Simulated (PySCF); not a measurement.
Excited-state calculation, with input and output: C5H5BOS

- system: C5H5BOS
- method: TDDFT PBE0/def2-SVPD, vertical, IEF-PCM dimethylsulfoxide (non-equilibrium linear response), core orbitals frozen in the response (PySCF 2.14.0)

The geometry comes from this level: GFN2-xTB. It belongs to a series of runs on one base structure; here: solvent dimethylsulfoxide; PBE0/def2-SVPD; 1 states; grid level 3.

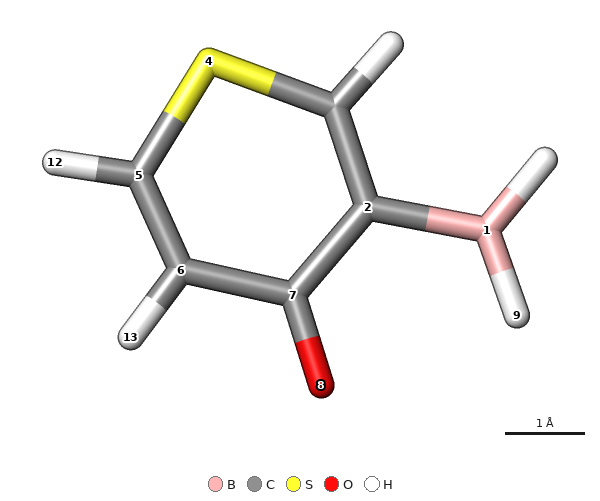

Figure 1. The structure as given in the input (stick view, seen on its broad side; atoms are numbered from 1 in the order of the input). Bond lengths as drawn: B–C 1.55 Å, B–H 1.16 to 1.17 Å, C–C 1.34 to 1.48 Å, C–H 1.08 Å, C–O 1.22 Å and C–S 1.72 to 1.73 Å.

### The input
```
{"job": {"kind": "uv", "xc": "PBE0", "basis": "def2-SVPD", "solvent": "dimethylsulfoxide", "nstates": 1, "ntriplets": 5, "tda": false, "grid": 3}, "charge": 0, "multiplicity": 1}
B     -2.146558    -0.922875    -0.016203
C     -0.772082    -0.202744     0.055633
C     -0.706903     1.018679     0.639503
S      0.669594     2.027169     0.852410
C      1.910163     1.059618     0.130595
C      1.706808    -0.141546    -0.415667
C      0.428179    -0.856438    -0.508865
O      0.386130    -1.953716    -1.040869
H     -2.226922    -1.971873    -0.513683
H     -3.084000    -0.391578     0.435694
H     -1.595976     1.480618     1.044723
H      2.881676     1.528867     0.163653
H      2.545504    -0.673695    -0.844652
```

The first line tells a small driver script what to run in PySCF; the rest is the geometry in Å.

Run on 1 CPU thread, shared host.

Launched with:
```bash
OMP_NUM_THREADS=1 python <driver script> task.json out
```

### What the program printed
```
coarse grid: 12328 points
cycle   1  E = -690.7514904565  dE =  1.334e+00  |g| = 7.689e-01  |ddm| = 8.057e+00
cycle   2  E = -690.3284692776  dE =  4.230e-01  |g| = 1.585e+00  |ddm| = 3.632e+00
cycle   3  E = -690.8792545857  dE = -5.508e-01  |g| = 1.219e-01  |ddm| = 2.679e+00
cycle   4  E = -690.8816376952  dE = -2.383e-03  |g| = 7.697e-02  |ddm| = 3.783e-01
cycle   5  E = -690.8831519723  dE = -1.514e-03  |g| = 1.266e-02  |ddm| = 1.866e-01
cycle   6  E = -690.8831903999  dE = -3.843e-05  |g| = 5.520e-03  |ddm| = 4.964e-02
cycle   7  E = -690.8831976615  dE = -7.262e-06  |g| = 1.618e-03  |ddm| = 1.368e-02
final grid: 166640 points
cycle   8  E = -690.9695743628  dE = -1.114e-05  |g| = 1.264e-02  |ddm| = 1.444e-01
cycle   9  E = -690.9694999877  dE =  7.438e-05  |g| = 2.267e-02  |ddm| = 5.537e-02
cycle  10  E = -690.9696098805  dE = -1.099e-04  |g| = 2.284e-03  |ddm| = 3.509e-02
cycle  11  E = -690.9696110724  dE = -1.192e-06  |g| = 2.289e-04  |ddm| = 4.144e-03
cycle  12  E = -690.9696110856  dE = -1.322e-08  |g| = 8.054e-05  |ddm| = 1.099e-03
cycle  13  E = -690.9696110872  dE = -1.644e-09  |g| = 3.135e-05  |ddm| = 2.954e-04
cycle  14  E = -690.9696110875  dE = -2.772e-10  |g| = 9.385e-06  |ddm| = 1.118e-04
```

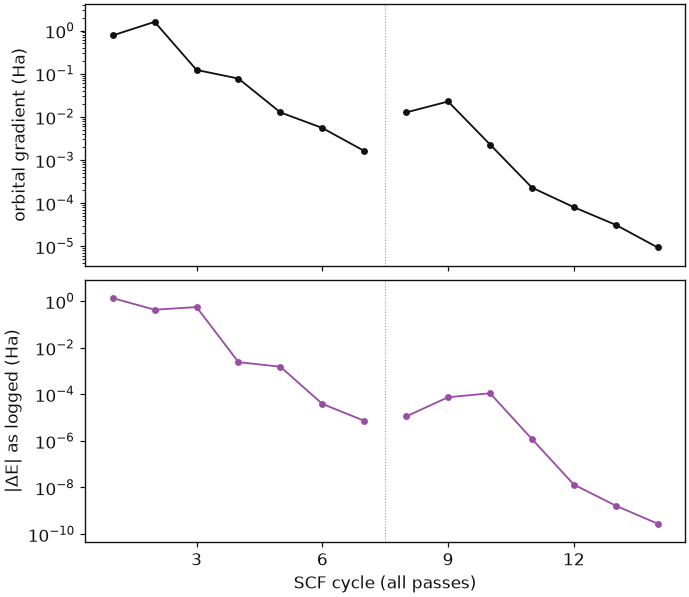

Figure 2. Convergence of the self-consistent field: orbital gradient and size of the energy change against the SCF cycle. The dotted line marks the change from a coarse to the final integration grid. The first 7 cycles use a coarse grid, the final grid takes over at cycle 8, and the field converges after 14 cycles in all.

```
converged SCF energy = -690.9696110875

Static polarisability (au): isotropic 136.982, principal 76.161 142.236 192.549

Singlet excitations
state   eV       nm        f      main configurations
  1   3.7938    326.8   0.00000   H-1->L 0.88, H-1->L+1 0.12

Triplet excitations (Tamm-Dancoff, eV): 3.1496 3.4033 3.5024 3.7478 4.3149
```

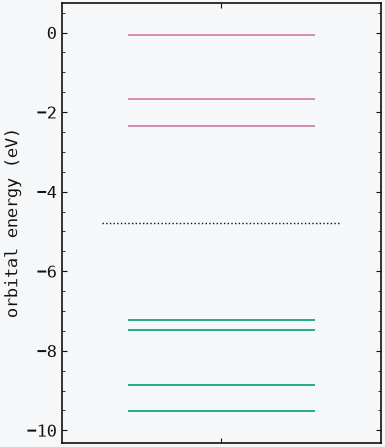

Figure 3. Orbital energies near the frontier; the dotted line parts filled from empty levels, and levels within 0.02 eV of each other stand side by side. Highest filled −7.22 eV, lowest empty −2.36 eV, 4.86 eV apart.

### Summary

| quantity | value |
| --- | --- |
| outcome | converged |
| total energy | −690.969611 hartree |
| HOMO | −7.22 eV |
| LUMO | −2.36 eV |
| dipole moment | 6.86 D |
| mean polarisability | 136.98 a.u. |
| lowest singlet excitation | 3.79 eV |
| wall time | 29 s |
| peak memory | 0.9 GiB |

### Remarks

Settings chosen away from the usual ones: solvent dimethylsulfoxide; PBE0/def2-SVPD; 1 states; grid level 3.

Hardware: one thread of Arm Neoverse V2. The machine was shared with other jobs.
